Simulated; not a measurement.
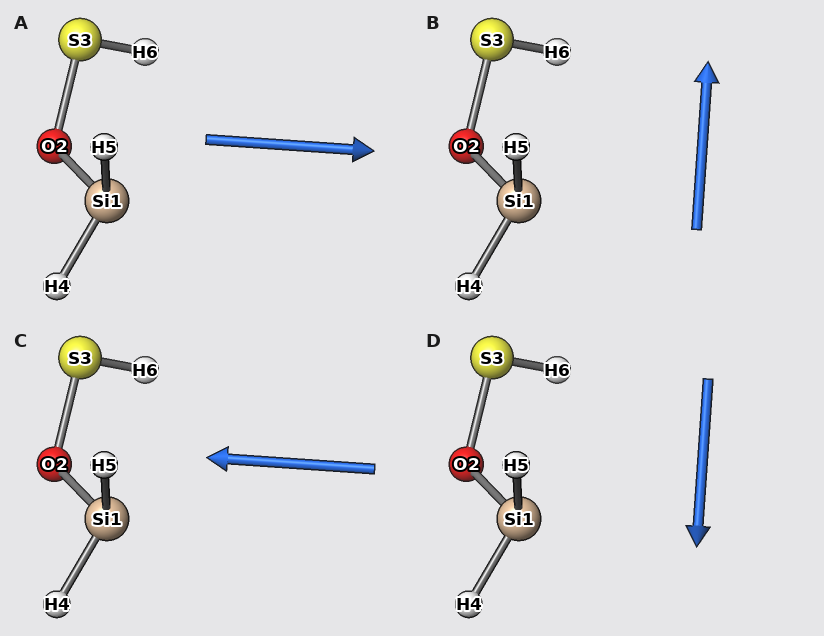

The same molecule four times, each with an arrow. The species is neutral and a spin doublet. Computed geometry: PBE0-D4/def2-TZVP optimisation. No frequency run is at hand to confirm it as a minimum. Properties computed with UKS PBE0-D4/def2-TZVP.

Question: Which arrow points along the dipole moment, from the negative to the positive end?

Answer: A. The dipole moment is 1.09 D; it points from the side of O2 to the side of H6 (the outermost atoms at the two ends).

Timing: the PBE0-D4/def2-TZVP relaxation behind this (6 atoms in its input) needed 72 s of wall time on 2 threads of Intel Xeon Platinum 8259CL. The host was shared with other jobs. The program was a development build.
